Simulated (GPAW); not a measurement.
# BN in line between two Cu chains: one junction, four ways to compute it

The conductance of BN in line between two Cu chains at zero bias, for electrons of each energy, on one geometry (GPAW), by PBE and DZP basis; PBE and SZP basis; PBE and SZ basis; LDA and DZP basis. SZ, SZP and DZP are atomic-orbital bases of growing size. The atoms stand where they were built, without relaxation. Both spins are treated alike.

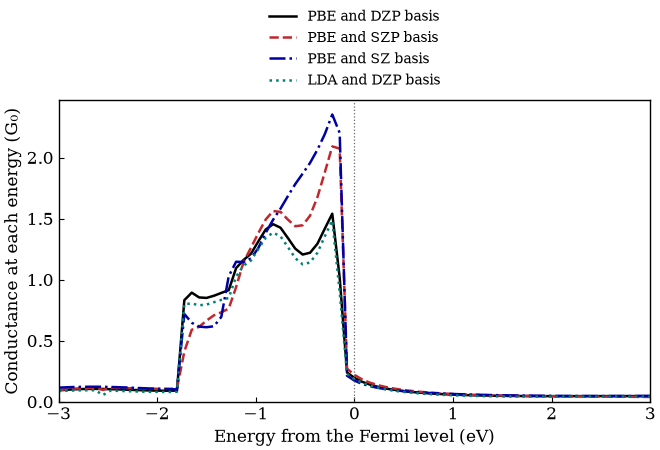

```
              run  conductance at the Fermi level (G₀ = 2e²/h)
PBE and DZP basis                                        0.196
PBE and SZP basis                                        0.220
 PBE and SZ basis                                        0.173
LDA and DZP basis                                        0.186
```

At the Fermi level the largest conductance, 0.220 G₀ (PBE and SZP basis), is 1.3 times the smallest, 0.173 G₀ (PBE and SZ basis). The largest difference from the first one anywhere in the window is 1.2 G₀. Peaks and dips narrower than the step between energies can be missed or misdrawn.

Wall times in the study that this comes from, which may hold more runs than are used here (GPAW, transmission, Cu10BN, 12 atoms, k-mesh 1×1×3, transverse mesh 1×1), all on 1 thread of AMD EPYC 9R45 (Zen 5), shared host:

| level | basis | wall time |
| --- | --- | --- |
| PBE, LCAO | dzp | 52 s |
| PBE, LCAO | szp(dzp) | 48 s |
| PBE, LCAO | sz(dzp) | 37 s |
| LDA, LCAO | dzp | 40 s |
